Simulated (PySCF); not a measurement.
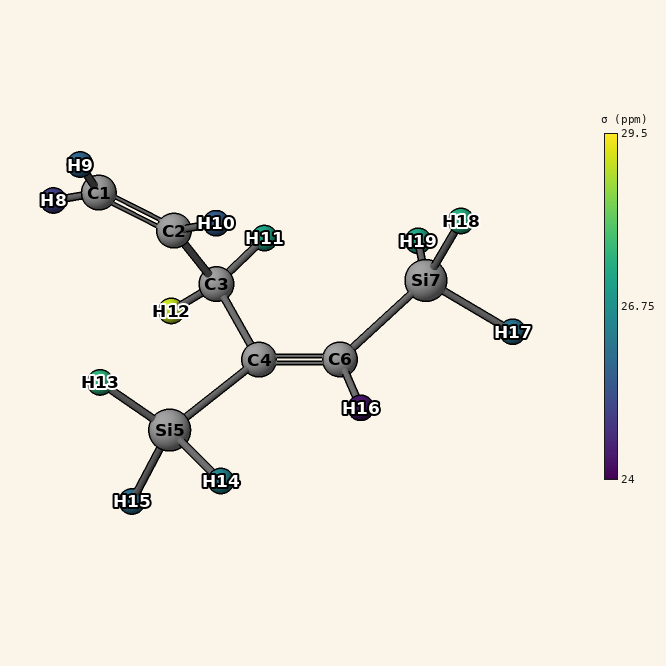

Atoms are coloured by their isotropic NMR shieldings (H only, the others grey). Geometry: a frame of a GFN2-xTB molecular-dynamics simulation, not a minimum. Level of theory: GIAO PBE0/pcSseg-1 NMR shielding, non-relativistic, gas phase (PySCF 2.14.0).

> Which H atom is the most shielded (lowest chemical shift)?

H12 (29.02 ppm).

> Which H atom is the least shielded (highest chemical shift)?

H16 (24.36 ppm).

> How wide is the range of H shifts?

4.66 ppm.

Give the isotropic NMR shieldings of the H atoms atom by atom.

```tsv
atom	σ (ppm)
H8	25.06
H9	25.81
H10	25.62
H11	27.19
H12	29.02
H13	27.55
H14	26.46
H15	26.05
H16	24.36
H17	26.10
H18	27.45
H19	27.28
```

The PBE0/pcSseg-1 NMR shielding run behind this (19 atoms in its input) took 74 s on one thread (processor not recorded).
